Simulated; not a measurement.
Molecular dynamics, with input and output: HfSiH4Cl2OF2 (part 1 of 3)

HfSiH4Cl2OF2, computed with RKS PBE/def2-SVP.

It belongs to a series of runs on one base structure; here: dynamics from the highest image of the converged band. Figures and captions count atoms from 1; the log counts them from 0 in places.

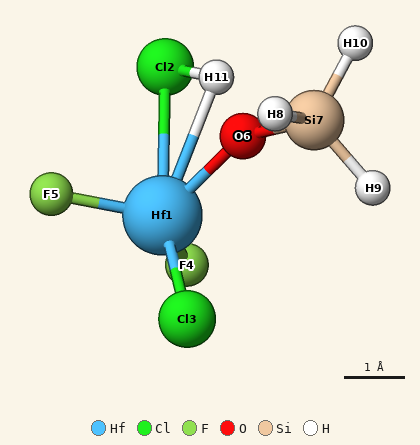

Figure 1. The input geometry (ball-and-stick view, seen at a tilt; atoms are numbered from 1 in the order of the input). Sticks mark near contacts. Bond lengths as drawn: Cl–H 1.39 Å, Cl–Hf 2.36 to 2.87 Å, F–Hf 1.91 to 1.92 Å, Hf–O 2.03 Å, H–Hf 2.51 Å, H–Si 1.50 Å and O–Si 1.71 Å.

Input
```yaml
crystal:
  periodic: [false, false, false]
  atoms:
    - { symbol: Hf, position_ang: [0.322862, 0.193399, -0.078537] }
    - { symbol: Cl, position_ang: [-1.255546, 0.74042, 2.259713] }
    - { symbol: Cl, position_ang: [2.090756, 0.012254, -1.633444] }
    - { symbol: F, position_ang: [-0.963121, 1.243891, -1.03148] }
    - { symbol: F, position_ang: [-0.178211, -1.636726, 0.181135] }
    - { symbol: O, position_ang: [1.3683, 1.11672, 1.395794] }
    - { symbol: Si, position_ang: [2.887555, 1.745622, 1.849893] }
    - { symbol: H, position_ang: [3.85676, 0.615513, 2.037046] }
    - { symbol: H, position_ang: [3.375, 2.681578, 0.78402] }
    - { symbol: H, position_ang: [2.696227, 2.482935, 3.143519] }
    - { symbol: H, position_ang: [0.080116, 1.112995, 2.24484] }
basis:
  gaussian: { orbitals: def2-SVP }
hamiltonian:
  xc: pbe
md:
  timestep: 0.5
  n_steps: 200
  ensemble: nve
  temperature: 300.0
  initial_velocities: maxwell_boltzmann
  seed: 12000
```

Hardware: 4 threads of Arm Neoverse N1, 98 GiB of memory available, shared host.

Run as:
```bash
dft run input.yaml --threads 4 --pin off --max-ram 5120MiB --backend cpu --events-out ev --progress --plain --runs-dir out
```

Log
```
Engine: dft, aarch64-unknown-linux-gnu
Functional definition: PBE
  parameter kappa = 0.804
  parameter beta = 0.06672455060314922
  exchange = pbe_x(kappa = kappa, mu = beta*pi^2/3)
  correlation = pbe_c(beta = beta)
1571 factors; their error is unknown
mean field evaluation 1: about -41738.7862 eV, gradient 7.4e1 eV
mean field evaluation 2: about -41650.2738 eV, gradient 2.3e2 eV
mean field evaluation 4: about -41747.9720 eV, gradient 1.1e1 eV
mean field evaluation 8: about -41748.2540 eV, gradient 1.3e-1 eV
mean field evaluation 16: about -41748.1273 eV, gradient 6.7e-4 eV
mean field -41748.12726419 eV, -1534.2153790618 hartree, gradient 2.6e-5 eV, S^2 0.000000; 0 other end points of the search recorded, 0 dependent functions left out
the calculation of the forces begins
reference -41748.12733988 eV, -1534.2153818435 hartree; 45, 45 occupied and 103, 103 virtual orbitals, 1571 factors
md step     0: t =     0.00 fs  T =   300.0 K  F+E_penalty+E_count = -41748.12726419 eV  E_kin = 0.349002 eV  conserved = -41747.77826219 eV  (30 SCF iters)
these checks for a lower state are left out or cut short: starts, cluster_reference, orbital_swaps, neighbouring_geometries, increment
1571 factors; their error is unknown
mean field -41748.12229932 eV, -1534.2151966065 hartree, gradient 9.8e-6 eV, S^2 0.000000; 0 other end points of the search recorded, 0 dependent functions left out
the calculation of the forces begins
reference -41748.12237497 eV, -1534.2151993864 hartree; 45, 45 occupied and 103, 103 virtual orbitals, 1571 factors
md step     1: t =     0.50 fs  T =   295.8 K  F+E_penalty+E_count = -41748.12229932 eV  E_kin = 0.344091 eV  conserved = -41747.77820799 eV  (33 SCF iters)
[... from here on the SCF iterations and repeated set-up lines of each step are left out, up to the last step ...]
md step     2: t =     1.00 fs  T =   284.7 K  F+E_penalty+E_count = -41748.10929102 eV  E_kin = 0.331201 eV  conserved = -41747.77809040 eV  (33 SCF iters)
md step     3: t =     1.50 fs  T =   268.3 K  F+E_penalty+E_count = -41748.09005342 eV  E_kin = 0.312129 eV  conserved = -41747.77792433 eV  (33 SCF iters)
md step     4: t =     2.00 fs  T =   248.8 K  F+E_penalty+E_count = -41748.06716961 eV  E_kin = 0.289436 eV  conserved = -41747.77773395 eV  (32 SCF iters)
md step     5: t =     2.50 fs  T =   228.7 K  F+E_penalty+E_count = -41748.04360501 eV  E_kin = 0.266054 eV  conserved = -41747.77755108 eV  (33 SCF iters)
md step     6: t =     3.00 fs  T =   210.4 K  F+E_penalty+E_count = -41748.02221165 eV  E_kin = 0.244804 eV  conserved = -41747.77740813 eV  (34 SCF iters)
md step     7: t =     3.50 fs  T =   195.9 K  F+E_penalty+E_count = -41748.00522211 eV  E_kin = 0.227893 eV  conserved = -41747.77732894 eV  (34 SCF iters)
md step     8: t =     4.00 fs  T =   186.1 K  F+E_penalty+E_count = -41747.99386995 eV  E_kin = 0.216546 eV  conserved = -41747.77732406 eV  (33 SCF iters)
md step     9: t =     4.50 fs  T =   181.3 K  F+E_penalty+E_count = -41747.98824225 eV  E_kin = 0.210859 eV  conserved = -41747.77738371 eV  (33 SCF iters)
md step    10: t =     5.00 fs  T =   180.5 K  F+E_penalty+E_count = -41747.98741716 eV  E_kin = 0.209933 eV  conserved = -41747.77748428 eV  (33 SCF iters)
md step    11: t =     5.50 fs  T =   182.4 K  F+E_penalty+E_count = -41747.98981687 eV  E_kin = 0.212220 eV  conserved = -41747.77759686 eV  (34 SCF iters)
md step    12: t =     6.00 fs  T =   185.6 K  F+E_penalty+E_count = -41747.99365061 eV  E_kin = 0.215954 eV  conserved = -41747.77769639 eV  (34 SCF iters)
md step    13: t =     6.50 fs  T =   188.7 K  F+E_penalty+E_count = -41747.99730863 eV  E_kin = 0.219542 eV  conserved = -41747.77776692 eV  (33 SCF iters)
md step    14: t =     7.00 fs  T =   190.7 K  F+E_penalty+E_count = -41747.99961704 eV  E_kin = 0.221813 eV  conserved = -41747.77780368 eV  (34 SCF iters)
md step    15: t =     7.50 fs  T =   190.9 K  F+E_penalty+E_count = -41747.99992605 eV  E_kin = 0.222114 eV  conserved = -41747.77781170 eV  (34 SCF iters)
md step    16: t =     8.00 fs  T =   189.3 K  F+E_penalty+E_count = -41747.99805732 eV  E_kin = 0.220258 eV  conserved = -41747.77779895 eV  (34 SCF iters)
md step    17: t =     8.50 fs  T =   186.0 K  F+E_penalty+E_count = -41747.99417810 eV  E_kin = 0.216402 eV  conserved = -41747.77777597 eV  (34 SCF iters)
md step    18: t =     9.00 fs  T =   181.3 K  F+E_penalty+E_count = -41747.98865022 eV  E_kin = 0.210899 eV  conserved = -41747.77775121 eV  (31 SCF iters)
md step    19: t =     9.50 fs  T =   175.5 K  F+E_penalty+E_count = -41747.98190786 eV  E_kin = 0.204180 eV  conserved = -41747.77772748 eV  (34 SCF iters)
md step    20: t =    10.00 fs  T =   169.1 K  F+E_penalty+E_count = -41747.97439806 eV  E_kin = 0.196693 eV  conserved = -41747.77770508 eV  (33 SCF iters)
md step    21: t =    10.50 fs  T =   162.4 K  F+E_penalty+E_count = -41747.96657964 eV  E_kin = 0.188901 eV  conserved = -41747.77767855 eV  (33 SCF iters)
md step    22: t =    11.00 fs  T =   155.9 K  F+E_penalty+E_count = -41747.95898340 eV  E_kin = 0.181341 eV  conserved = -41747.77764269 eV  (33 SCF iters)
md step    23: t =    11.50 fs  T =   150.2 K  F+E_penalty+E_count = -41747.95228406 eV  E_kin = 0.174690 eV  conserved = -41747.77759426 eV  (34 SCF iters)
md step    24: t =    12.00 fs  T =   146.0 K  F+E_penalty+E_count = -41747.94733592 eV  E_kin = 0.169799 eV  conserved = -41747.77753659 eV  (34 SCF iters)
md step    25: t =    12.50 fs  T =   144.1 K  F+E_penalty+E_count = -41747.94510854 eV  E_kin = 0.167626 eV  conserved = -41747.77748217 eV  (34 SCF iters)
md step    26: t =    13.00 fs  T =   145.3 K  F+E_penalty+E_count = -41747.94648833 eV  E_kin = 0.169038 eV  conserved = -41747.77745081 eV  (34 SCF iters)
md step    27: t =    13.50 fs  T =   150.0 K  F+E_penalty+E_count = -41747.95197498 eV  E_kin = 0.174511 eV  conserved = -41747.77746364 eV  (33 SCF iters)
md step    28: t =    14.00 fs  T =   158.0 K  F+E_penalty+E_count = -41747.96137394 eV  E_kin = 0.183842 eV  conserved = -41747.77753151 eV  (33 SCF iters)
md step    29: t =    14.50 fs  T =   168.5 K  F+E_penalty+E_count = -41747.97363957 eV  E_kin = 0.195992 eV  conserved = -41747.77764774 eV  (33 SCF iters)
md step    30: t =    15.00 fs  T =   179.8 K  F+E_penalty+E_count = -41747.98698529 eV  E_kin = 0.209198 eV  conserved = -41747.77778699 eV  (33 SCF iters)
md step    31: t =    15.50 fs  T =   190.3 K  F+E_penalty+E_count = -41747.99927569 eV  E_kin = 0.221362 eV  conserved = -41747.77791322 eV  (33 SCF iters)
md step    32: t =    16.00 fs  T =   198.2 K  F+E_penalty+E_count = -41748.00858020 eV  E_kin = 0.230591 eV  conserved = -41747.77798964 eV  (33 SCF iters)
md step    33: t =    16.50 fs  T =   202.6 K  F+E_penalty+E_count = -41748.01370483 eV  E_kin = 0.235708 eV  conserved = -41747.77799661 eV  (33 SCF iters)
md step    34: t =    17.00 fs  T =   203.3 K  F+E_penalty+E_count = -41748.01449676 eV  E_kin = 0.236562 eV  conserved = -41747.77793516 eV  (33 SCF iters)
md step    35: t =    17.50 fs  T =   201.1 K  F+E_penalty+E_count = -41748.01182869 eV  E_kin = 0.234001 eV  conserved = -41747.77782723 eV  (33 SCF iters)
md step    36: t =    18.00 fs  T =   197.3 K  F+E_penalty+E_count = -41748.00726672 eV  E_kin = 0.229559 eV  conserved = -41747.77770814 eV  (33 SCF iters)
md step    37: t =    18.50 fs  T =   193.3 K  F+E_penalty+E_count = -41748.00253771 eV  E_kin = 0.224923 eV  conserved = -41747.77761449 eV  (31 SCF iters)
md step    38: t =    19.00 fs  T =   190.3 K  F+E_penalty+E_count = -41747.99897687 eV  E_kin = 0.221405 eV  conserved = -41747.77757201 eV  (33 SCF iters)
md step    39: t =    19.50 fs  T =   188.7 K  F+E_penalty+E_count = -41747.99713842 eV  E_kin = 0.219551 eV  conserved = -41747.77758748 eV  (33 SCF iters)
md step    40: t =    20.00 fs  T =   188.3 K  F+E_penalty+E_count = -41747.99668812 eV  E_kin = 0.219039 eV  conserved = -41747.77764920 eV  (33 SCF iters)
md step    41: t =    20.50 fs  T =   188.1 K  F+E_penalty+E_count = -41747.99658345 eV  E_kin = 0.218851 eV  conserved = -41747.77773225 eV  (33 SCF iters)
md step    42: t =    21.00 fs  T =   187.1 K  F+E_penalty+E_count = -41747.99545104 eV  E_kin = 0.217642 eV  conserved = -41747.77780897 eV  (34 SCF iters)
md step    43: t =    21.50 fs  T =   184.1 K  F+E_penalty+E_count = -41747.99201142 eV  E_kin = 0.214154 eV  conserved = -41747.77785745 eV  (34 SCF iters)
md step    44: t =    22.00 fs  T =   178.4 K  F+E_penalty+E_count = -41747.98541952 eV  E_kin = 0.207553 eV  conserved = -41747.77786630 eV  (34 SCF iters)
md step    45: t =    22.50 fs  T =   169.9 K  F+E_penalty+E_count = -41747.97544680 eV  E_kin = 0.197611 eV  conserved = -41747.77783564 eV  (34 SCF iters)
md step    46: t =    23.00 fs  T =   158.8 K  F+E_penalty+E_count = -41747.96249547 eV  E_kin = 0.184722 eV  conserved = -41747.77777353 eV  (34 SCF iters)
md step    47: t =    23.50 fs  T =   146.0 K  F+E_penalty+E_count = -41747.94748565 eV  E_kin = 0.169795 eV  conserved = -41747.77769092 eV  (34 SCF iters)
md step    48: t =    24.00 fs  T =   132.4 K  F+E_penalty+E_count = -41747.93167631 eV  E_kin = 0.154075 eV  conserved = -41747.77760101 eV  (33 SCF iters)
md step    49: t =    24.50 fs  T =   119.4 K  F+E_penalty+E_count = -41747.91646254 eV  E_kin = 0.138948 eV  conserved = -41747.77751488 eV  (33 SCF iters)
md step    50: t =    25.00 fs  T =   108.1 K  F+E_penalty+E_count = -41747.90319336 eV  E_kin = 0.125751 eV  conserved = -41747.77744202 eV  (33 SCF iters)
md step    51: t =    25.50 fs  T =    99.4 K  F+E_penalty+E_count = -41747.89302078 eV  E_kin = 0.115632 eV  conserved = -41747.77738881 eV  (33 SCF iters)
md step    52: t =    26.00 fs  T =    94.1 K  F+E_penalty+E_count = -41747.88679050 eV  E_kin = 0.109431 eV  conserved = -41747.77735945 eV  (34 SCF iters)
md step    53: t =    26.50 fs  T =    92.5 K  F+E_penalty+E_count = -41747.88496949 eV  E_kin = 0.107613 eV  conserved = -41747.77735612 eV  (33 SCF iters)
md step    54: t =    27.00 fs  T =    94.8 K  F+E_penalty+E_count = -41747.88760887 eV  E_kin = 0.110229 eV  conserved = -41747.77738000 eV  (33 SCF iters)
md step    55: t =    27.50 fs  T =   100.5 K  F+E_penalty+E_count = -41747.89433361 eV  E_kin = 0.116906 eV  conserved = -41747.77742774 eV  (34 SCF iters)
md step    56: t =    28.00 fs  T =   109.1 K  F+E_penalty+E_count = -41747.90437352 eV  E_kin = 0.126876 eV  conserved = -41747.77749796 eV  (32 SCF iters)
md step    57: t =    28.50 fs  T =   119.5 K  F+E_penalty+E_count = -41747.91661435 eV  E_kin = 0.139030 eV  conserved = -41747.77758444 eV  (32 SCF iters)
md step    58: t =    29.00 fs  T =   130.7 K  F+E_penalty+E_count = -41747.92969655 eV  E_kin = 0.152017 eV  conserved = -41747.77767933 eV  (33 SCF iters)
md step    59: t =    29.50 fs  T =   141.3 K  F+E_penalty+E_count = -41747.94214940 eV  E_kin = 0.164378 eV  conserved = -41747.77777137 eV  (34 SCF iters)
md step    60: t =    30.00 fs  T =   150.2 K  F+E_penalty+E_count = -41747.95256786 eV  E_kin = 0.174720 eV  conserved = -41747.77784777 eV  (33 SCF iters)
md step    61: t =    30.50 fs  T =   156.4 K  F+E_penalty+E_count = -41747.95981426 eV  E_kin = 0.181920 eV  conserved = -41747.77789424 eV  (33 SCF iters)
md step    62: t =    31.00 fs  T =   159.3 K  F+E_penalty+E_count = -41747.96322765 eV  E_kin = 0.185325 eV  conserved = -41747.77790257 eV  (33 SCF iters)
md step    63: t =    31.50 fs  T =   158.9 K  F+E_penalty+E_count = -41747.96277703 eV  E_kin = 0.184910 eV  conserved = -41747.77786692 eV  (33 SCF iters)
md step    64: t =    32.00 fs  T =   155.9 K  F+E_penalty+E_count = -41747.95912756 eV  E_kin = 0.181336 eV  conserved = -41747.77779206 eV  (33 SCF iters)
md step    65: t =    32.50 fs  T =   151.2 K  F+E_penalty+E_count = -41747.95355393 eV  E_kin = 0.175860 eV  conserved = -41747.77769382 eV  (33 SCF iters)
md step    66: t =    33.00 fs  T =   146.2 K  F+E_penalty+E_count = -41747.94769029 eV  E_kin = 0.170095 eV  conserved = -41747.77759525 eV  (34 SCF iters)
md step    67: t =    33.50 fs  T =   142.4 K  F+E_penalty+E_count = -41747.94316267 eV  E_kin = 0.165641 eV  conserved = -41747.77752168 eV  (33 SCF iters)
md step    68: t =    34.00 fs  T =   140.7 K  F+E_penalty+E_count = -41747.94119964 eV  E_kin = 0.163709 eV  conserved = -41747.77749111 eV  (33 SCF iters)
md step    69: t =    34.50 fs  T =   141.7 K  F+E_penalty+E_count = -41747.94235310 eV  E_kin = 0.164845 eV  conserved = -41747.77750801 eV  (33 SCF iters)
md step    70: t =    35.00 fs  T =   145.2 K  F+E_penalty+E_count = -41747.94642468 eV  E_kin = 0.168862 eV  conserved = -41747.77756222 eV  (33 SCF iters)
md step    71: t =    35.50 fs  T =   150.4 K  F+E_penalty+E_count = -41747.95261299 eV  E_kin = 0.174979 eV  conserved = -41747.77763435 eV  (33 SCF iters)
md step    72: t =    36.00 fs  T =   156.5 K  F+E_penalty+E_count = -41747.95980417 eV  E_kin = 0.182100 eV  conserved = -41747.77770447 eV  (33 SCF iters)
md step    73: t =    36.50 fs  T =   162.6 K  F+E_penalty+E_count = -41747.96687866 eV  E_kin = 0.189120 eV  conserved = -41747.77775878 eV  (33 SCF iters)
md step    74: t =    37.00 fs  T =   167.7 K  F+E_penalty+E_count = -41747.97292851 eV  E_kin = 0.195135 eV  conserved = -41747.77779331 eV  (32 SCF iters)
md step    75: t =    37.50 fs  T =   171.5 K  F+E_penalty+E_count = -41747.97733899 eV  E_kin = 0.199529 eV  conserved = -41747.77781009 eV  (33 SCF iters)
md step    76: t =    38.00 fs  T =   173.6 K  F+E_penalty+E_count = -41747.97976956 eV  E_kin = 0.201955 eV  conserved = -41747.77781471 eV  (32 SCF iters)
md step    77: t =    38.50 fs  T =   173.9 K  F+E_penalty+E_count = -41747.98008970 eV  E_kin = 0.202280 eV  conserved = -41747.77780956 eV  (32 SCF iters)
md step    78: t =    39.00 fs  T =   172.4 K  F+E_penalty+E_count = -41747.97833394 eV  E_kin = 0.200538 eV  conserved = -41747.77779578 eV  (33 SCF iters)
md step    79: t =    39.50 fs  T =   169.3 K  F+E_penalty+E_count = -41747.97468481 eV  E_kin = 0.196912 eV  conserved = -41747.77777325 eV  (32 SCF iters)
md step    80: t =    40.00 fs  T =   164.8 K  F+E_penalty+E_count = -41747.96947522 eV  E_kin = 0.191733 eV  conserved = -41747.77774215 eV  (33 SCF iters)
md step    81: t =    40.50 fs  T =   159.4 K  F+E_penalty+E_count = -41747.96318251 eV  E_kin = 0.185479 eV  conserved = -41747.77770383 eV  (33 SCF iters)
md step    82: t =    41.00 fs  T =   153.6 K  F+E_penalty+E_count = -41747.95639703 eV  E_kin = 0.178734 eV  conserved = -41747.77766326 eV  (33 SCF iters)
md step    83: t =    41.50 fs  T =   148.0 K  F+E_penalty+E_count = -41747.94975323 eV  E_kin = 0.172129 eV  conserved = -41747.77762458 eV  (33 SCF iters)
md step    84: t =    42.00 fs  T =   142.9 K  F+E_penalty+E_count = -41747.94384751 eV  E_kin = 0.166253 eV  conserved = -41747.77759416 eV  (34 SCF iters)
md step    85: t =    42.50 fs  T =   138.9 K  F+E_penalty+E_count = -41747.93914535 eV  E_kin = 0.161569 eV  conserved = -41747.77757679 eV  (33 SCF iters)
md step    86: t =    43.00 fs  T =   136.1 K  F+E_penalty+E_count = -41747.93590703 eV  E_kin = 0.158331 eV  conserved = -41747.77757602 eV  (33 SCF iters)
md step    87: t =    43.50 fs  T =   134.6 K  F+E_penalty+E_count = -41747.93413958 eV  E_kin = 0.156548 eV  conserved = -41747.77759147 eV  (34 SCF iters)
md step    88: t =    44.00 fs  T =   134.1 K  F+E_penalty+E_count = -41747.93359542 eV  E_kin = 0.155974 eV  conserved = -41747.77762162 eV  (33 SCF iters)
md step    89: t =    44.50 fs  T =   134.2 K  F+E_penalty+E_count = -41747.93381378 eV  E_kin = 0.156153 eV  conserved = -41747.77766085 eV  (33 SCF iters)
md step    90: t =    45.00 fs  T =   134.5 K  F+E_penalty+E_count = -41747.93421533 eV  E_kin = 0.156516 eV  conserved = -41747.77769883 eV  (33 SCF iters)
```

Run time: the PBE/def2-SVP dynamics run behind this (11 atoms in its input) needed 14 min of wall time on 4 threads of Arm Neoverse N1. The machine was shared, and the program was a development build.
